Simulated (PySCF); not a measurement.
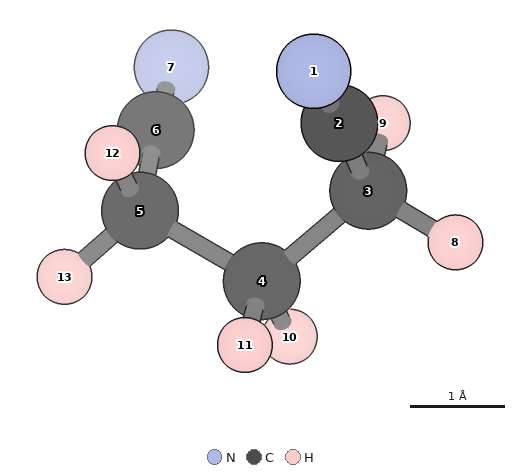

Figure 1. The input geometry (ball-and-stick view, seen at a tilt; atoms are numbered from 1 in the order of the input). Bond lengths as drawn: C–C 1.44 to 1.54 Å, C–H 1.09 Å and C–N 1.14 Å.

# NMR shielding calculation of C5H6N2

System: C5H6N2 (glutaronitrile), SMILES N#CCCCC#N.
Method: GIAO KT3/Sadlej pVTZ NMR shielding, non-relativistic, gas phase (PySCF 2.14.0).

The geometry comes from this level: GFN2-xTB. It belongs to a series of runs on one base structure; here: KT3/Sadlej pVTZ. Figures and captions count atoms from 1; the log counts them from 0 in places.

### Input
```
{"job": {"kind": "nmr", "xc": "KT3", "basis": "Sadlej pVTZ", "pop": false}, "charge": 0, "multiplicity": 1}
N      2.528308     1.228155     0.733054
C      1.865036     0.574042     0.071025
C      1.004795    -0.263678    -0.726375
C     -0.092720    -0.895726     0.140978
C     -1.022589     0.170620     0.735865
C     -1.706801     0.894263    -0.306245
N     -2.230260     1.448867    -1.157487
H      1.616079    -1.042156    -1.191281
H      0.558768     0.347167    -1.517665
H     -0.673186    -1.588979    -0.471744
H      0.364003    -1.459244     0.957872
H     -0.444925     0.883636     1.332153
H     -1.770893    -0.296482     1.382122
```

The first line tells a small driver script what to run in PySCF; the rest is the geometry in Å.

Machine: 1 CPU thread, shared host.

Launch command:
```bash
OMP_NUM_THREADS=1 python <driver script> task.json out
```

### What the program printed
```
coarse grid: 11280 points
cycle   1  E = -308.4241921193  dE =  7.683e-01  |g| = 6.298e-01  |ddm| = 4.610e+01
cycle   2  E = -307.8713150279  dE =  5.529e-01  |g| = 1.624e+00  |ddm| = 1.022e+01
cycle   3  E = -308.5038799961  dE = -6.326e-01  |g| = 2.930e-01  |ddm| = 3.184e+00
cycle   4  E = -308.5257583994  dE = -2.188e-02  |g| = 4.702e-02  |ddm| = 1.446e+00
cycle   5  E = -308.5262395691  dE = -4.812e-04  |g| = 1.806e-02  |ddm| = 3.974e-01
cycle   6  E = -308.5263213530  dE = -8.178e-05  |g| = 4.178e-03  |ddm| = 1.045e-01
cycle   7  E = -308.5263261341  dE = -4.781e-06  |g| = 9.392e-04  |ddm| = 2.379e-02
final grid: 110256 points
cycle   8  E = -308.5239528204  dE = -3.367e-04  |g| = 1.019e-02  |ddm| = 1.758e+00
cycle   9  E = -308.5239377157  dE =  1.510e-05  |g| = 1.137e-02  |ddm| = 2.560e-01
cycle  10  E = -308.5239579309  dE = -2.022e-05  |g| = 7.552e-03  |ddm| = 8.208e-02
cycle  11  E = -308.5239701476  dE = -1.222e-05  |g| = 1.737e-03  |ddm| = 1.896e-02
cycle  12  E = -308.5239708863  dE = -7.388e-07  |g| = 4.304e-04  |ddm| = 6.053e-03
cycle  13  E = -308.5239709236  dE = -3.726e-08  |g| = 2.068e-04  |ddm| = 2.142e-03
cycle  14  E = -308.5239709333  dE = -9.725e-09  |g| = 3.435e-05  |ddm| = 4.745e-04
cycle  15  E = -308.5239709336  dE = -2.954e-10  |g| = 5.802e-06  |ddm| = 1.656e-04
```

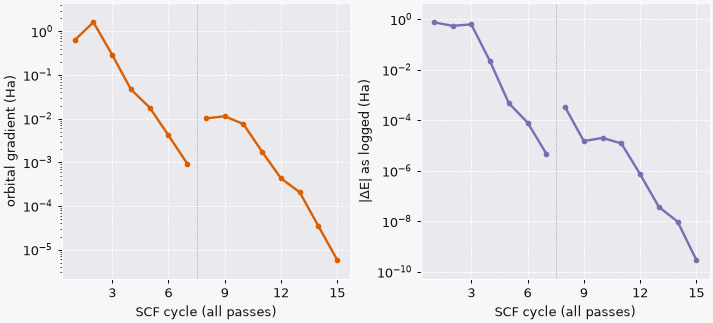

Figure 2. Convergence of the self-consistent field: orbital gradient and size of the energy change against the SCF cycle. The dotted line marks the change from a coarse to the final integration grid. The first 7 cycles use a coarse grid, the final grid takes over at cycle 8, and the field converges after 15 cycles in all.

```
converged SCF energy = -308.5239709336

GIAO shielding tensors (ppm)
atom      isotropic    diamagn.    paramagn.     s11        s22        s33       span
  0 N       -1.241     328.200    -329.442   -159.886   -146.994    303.155    463.040
  1 C       96.782     299.709    -202.927     -7.223      7.617    289.953    297.176
  2 C      181.013     182.107      -1.094    165.368    182.982    194.689     29.321
  3 C      167.347     163.155       4.192    159.595    166.634    175.812     16.217
  4 C      180.934     183.048      -2.114    164.751    183.451    194.600     29.849
  5 C       96.803     298.740    -201.937     -7.069      7.721    289.758    296.827
  6 N       -1.634     328.163    -329.797   -160.029   -147.678    302.805    462.834
  7 H       29.379      15.999      13.380     24.447     28.075     35.615     11.168
  8 H       28.916      30.837      -1.921     25.453     27.903     33.392      7.939
  9 H       29.953      28.013       1.940     25.721     28.416     35.723     10.003
 10 H       29.942      28.122       1.820     25.786     28.395     35.646      9.860
 11 H       28.931      30.932      -2.002     25.462     27.918     33.412      7.950
 12 H       29.376      16.271      13.105     24.436     28.069     35.623     11.188
```

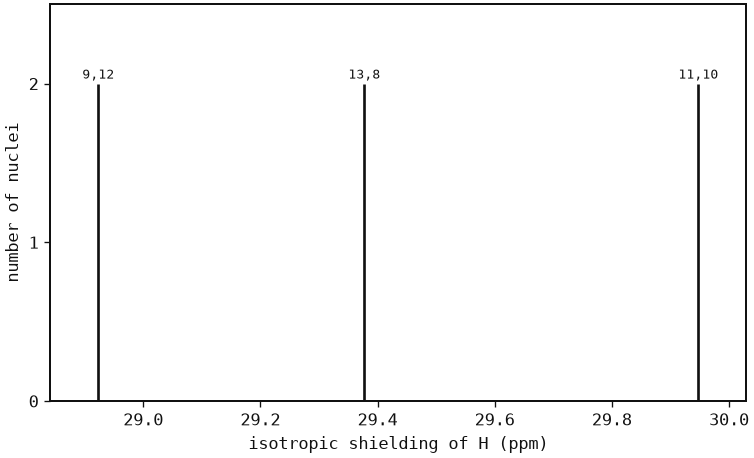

Figure 3. Isotropic shieldings of the hydrogen nuclei in this fixed geometry, labelled by atom number; shielding grows to the right, so chemical shift grows to the left. The least shielded is H9 (28.9 ppm), the most shielded H10 (30.0 ppm).

### Key numbers

```tsv
quantity	value
outcome	converged
total energy	−308.523971 hartree
HOMO	−8.31 eV
LUMO	−1.34 eV
dipole moment	4.27 D
isotropic shielding, N	−1.6 to −1.2 ppm
isotropic shielding, C	96.8 to 181.0 ppm
isotropic shielding, H	28.9 to 30.0 ppm
wall time	51 s
peak memory	0.67 GiB
```

Settings chosen away from the usual ones: KT3/Sadlej pVTZ.

Hardware: one thread of Arm Neoverse V1. The machine was shared with other jobs.
